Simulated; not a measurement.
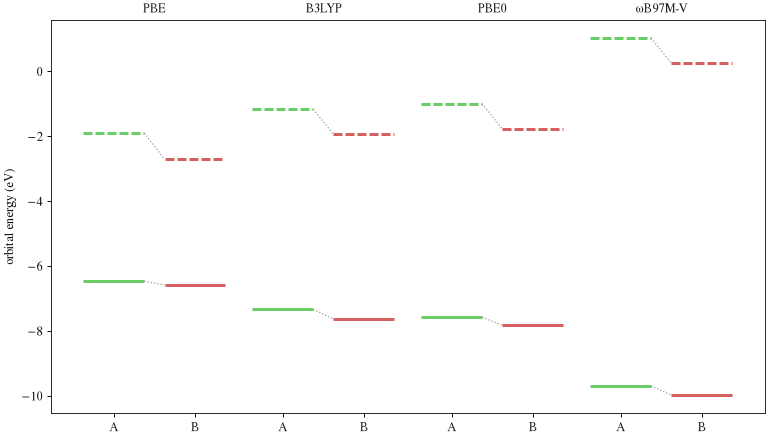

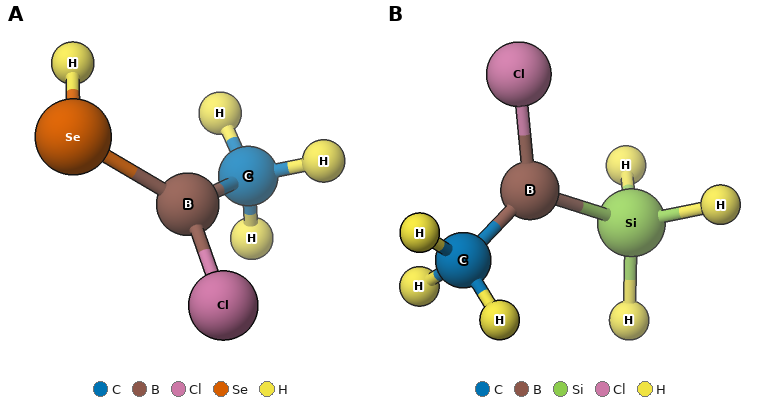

One change: A, CH₄BClSe (SMILES CB(Cl)[SeH]), becomes B, CH₆BClSi (SMILES CB([SiH3])Cl). SeH on B is replaced by SiH₃. HOMO (solid) and LUMO (dashed) computed in def2-TZVPP at PBE0-D4/def2-TZVP geometries, both minima by their frequencies, gas phase. Empty levels above zero depend strongly on the basis.

Question: What does the change do to HOMO and LUMO?

Answer: PBE: the HOMO falls by 0.12 eV, the LUMO falls by 0.81 eV, and the separation goes from 4.56 to 3.88 eV. B3LYP: the HOMO falls by 0.29 eV, the LUMO falls by 0.77 eV, and the separation goes from 6.17 to 5.69 eV. PBE0: the HOMO falls by 0.25 eV, the LUMO falls by 0.77 eV, and the separation goes from 6.58 to 6.06 eV. ωB97M-V: the HOMO falls by 0.28 eV, the LUMO falls by 0.77 eV, and the separation goes from 10.72 to 10.23 eV.

Question: Do the functionals agree on the effect?

Answer: They agree on the direction for both levels; the HOMO shift lies between −0.29 and −0.12 eV and the LUMO shift between −0.81 and −0.77 eV, while the separations themselves differ by up to 6.4 eV between functionals.
